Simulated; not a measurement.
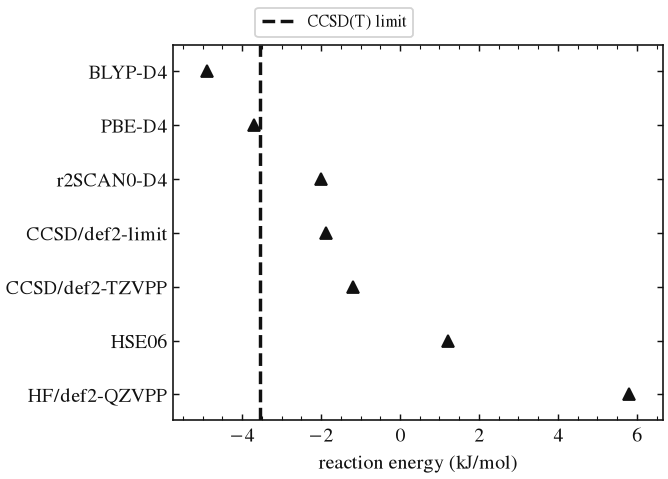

Electronic reaction energy of CH₆S₂Si (C[SiH](S)S) + CH₄S (CS) → C₂H₈S₂Si (CS[SiH](C)S) + H₂S (S) (SMILES in brackets) at several levels (functionals in def2-TZVPP unless a basis is named), isolated molecules at PBE0-D4 triple-zeta geometries, minima by their frequencies, no zero-point or thermal terms. The line is frozen-core CCSD(T) at the basis limit (MP2 extrapolated from triple and quadruple zeta, plus CCSD(T) less MP2 in a smaller set). No dispersion term is added to HSE06. The distance of CCSD/def2-TZVPP to the limit includes basis error.

> Which level comes closest to the line (CCSD(T) limit), and which misses most?

Closest PBE-D4 (−3.7 kJ/mol), against −3.5 kJ/mol; farthest HF/def2-QZVPP (5.8 kJ/mol).

> Give the values.

```
          level  kJ/mol  less CCSD(T) limit
        BLYP-D4    −4.9                −1.3
         PBE-D4    −3.7                −0.1
     r2SCAN0-D4    −2.0                 1.6
CCSD/def2-limit    −1.9                 1.7
CCSD/def2-TZVPP    −1.2                 2.3
          HSE06     1.2                 4.8
  HF/def2-QZVPP     5.8                 9.4
  CCSD(T) limit    −3.5                 0.0
```

Note: one conformer of each flexible molecule.
